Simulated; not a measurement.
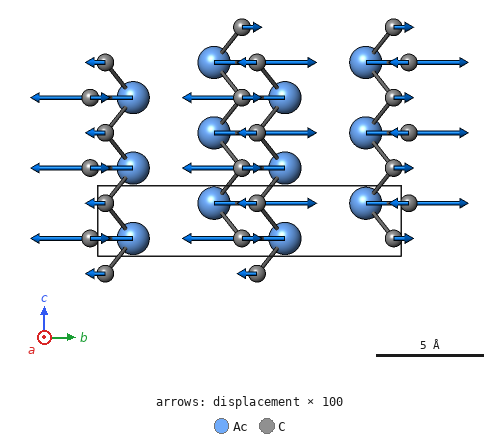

This is a relaxation of a crystal of AcC (built on the CrB type) (coarse preliminary run). The starting structure is drawn; blue arrows show the displacements (the part carried along by the change of the cell is left out), 100 times their true length.

A ball-and-stick model of the conventional cell (2 times the calculation's cell), repeated 1 × 1 × 3 with one cell outlined, seen along the a axis. Lengths and directions refer to the drawn axes.

Case: volume 21.312 Å^3/atom.

The calculation used an electronic-structure code, DFT LDA, scalar-relativistic, plane waves, PAW.

Input
```yaml
crystal:
  lattice:
    - [1.805844798, -7.1321941746, 0.0]
    - [1.805844798, 7.1321941746, 0.0]
    - [0.0, 0.0, 3.3094256525]
  atoms:
    - { symbol: Ac, position: [0.8831265736, 0.1168734264, 0.25] }
    - { symbol: Ac, position: [0.1168734264, 0.8831265736, 0.75] }
    - { symbol: C, position: [0.5249195099, 0.4750804901, 0.25] }
    - { symbol: C, position: [0.4750804901, 0.5249195099, 0.75] }
basis:
  ecutwfc: 600
  ecutrho_ratio: 5
kpoints:
  mp_grid: { grid: [6, 6, 6] }
hamiltonian:
  xc: lda
scf:
  occupations: { method: gaussian, width: 0.05 }
output:
  forces: true
  stress: true
  eigenvalues: true
relax:
  f_tol: 0.04
  max_steps: 40
  cell: { stress_tol: 0.4, fix: [volume] }
```

**Atoms of which element are displaced furthest, and by how much?**

Actinium: up to 0.049 Å, against 0.010 Å for carbon.

**What happened in the run?**

The largest moves relative to the cell, 0.049 Å, are those of Ac1 and Ac2. Ac1 goes along −b. Largest moves by element: Ac 0.049 Å, C 0.010 Å. The drawn cell changes at constant volume: a 3.612 → 3.583 Å (−0.8 %), b 14.264 → 14.482 Å (+1.5 %), c 3.309 → 3.286 Å (−0.7 %). Some distances before and after: Ac1–C3 2.711 → 2.682 Å, Ac1–Ac1 3.612 → 3.583 Å, Ac1–C4 2.778 → 2.753 Å, Ac1–Ac1 (another image) 3.309 → 3.286 Å. The space group stays Cmcm (No. 63). After 3 accepted moves (5 points after the start) the energy has fallen by 6.7 meV per atom. The largest force component goes from 0.51 to 0.011 eV/Å. The pressure goes from −1.74 to 0.14 GPa. The line search rejected the trial step at point 1 of the run. The SCF was repeated once at an unchanged geometry on a basis and grid sized afresh for the cell, which shifted the energy by less than 0.05 meV per atom at most. The run took roughly 2.5 core-minutes on a shared host.
